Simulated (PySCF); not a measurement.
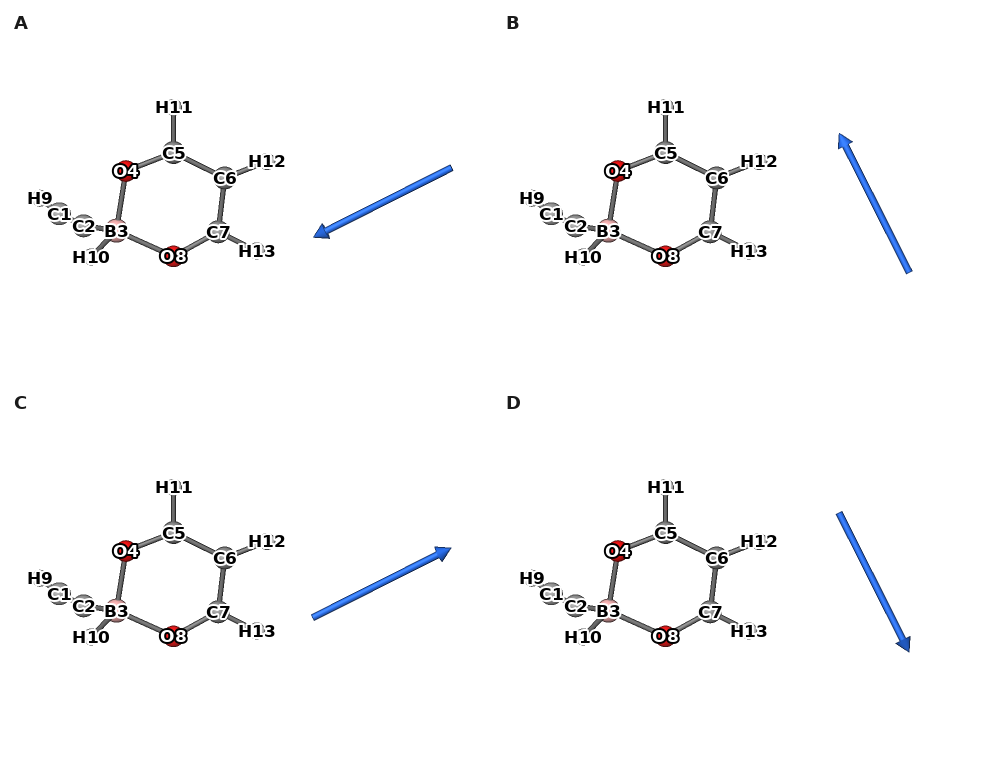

The same molecule four times, each with an arrow. Geometry: a frame of a GFN2-xTB molecular-dynamics simulation, not a minimum. Method: PBE0/pcSseg-1, gas phase (PySCF 2.14.0).

Question: Which arrow points along the dipole moment, from the negative to the positive end?

Answer: C. The dipole moment is 4.76 D; it points from the side of H9 to the side of H12 (the outermost atoms at the two ends).

Cost: the PBE0/pcSseg-1 NMR shielding run behind this (13 atoms in its input) took 13 s (wall time) on one thread (processor not recorded).
